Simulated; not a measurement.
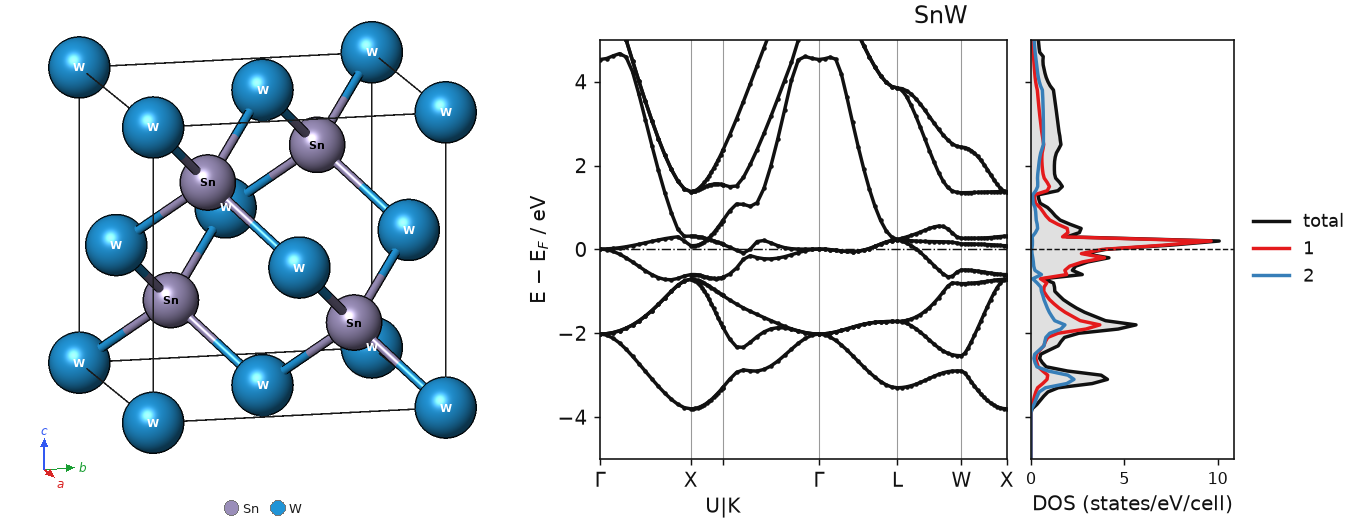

Band structure and density of states, beside the structure. Energies are counted from the Fermi level. The partial curves are projected on Löwdin-orthogonalised atomic shells.

The material is SnW, space group F-43m (No. 216), 2 atoms in the cell.

Level of theory: DFT PBE, scalar-relativistic, plane waves, PAW, no spin polarisation, 16×16×16 k mesh, 420 eV cutoff, Gaussian smearing of 0.1 eV.

> The numbered curves are projections. Which is which? The candidates: Sn 5p, W 5d.

1 is W 5d; 2 is Sn 5p.

> Is there a gap at the Fermi level?

A metal: bands cross the Fermi level along this path.

The structure is an invented one, so it need not be a known or stable phase. Spin-orbit coupling is left out, which matters for W. The run has no spin polarisation, and a density of states this high at the Fermi level may favour a magnetic state.

Cost: the PBE single point behind this (2 atoms in its input) took 46 s of wall time on one thread of Arm Neoverse V2, with a peak memory of 0.46 GiB. The host was shared, and the program was a development build.
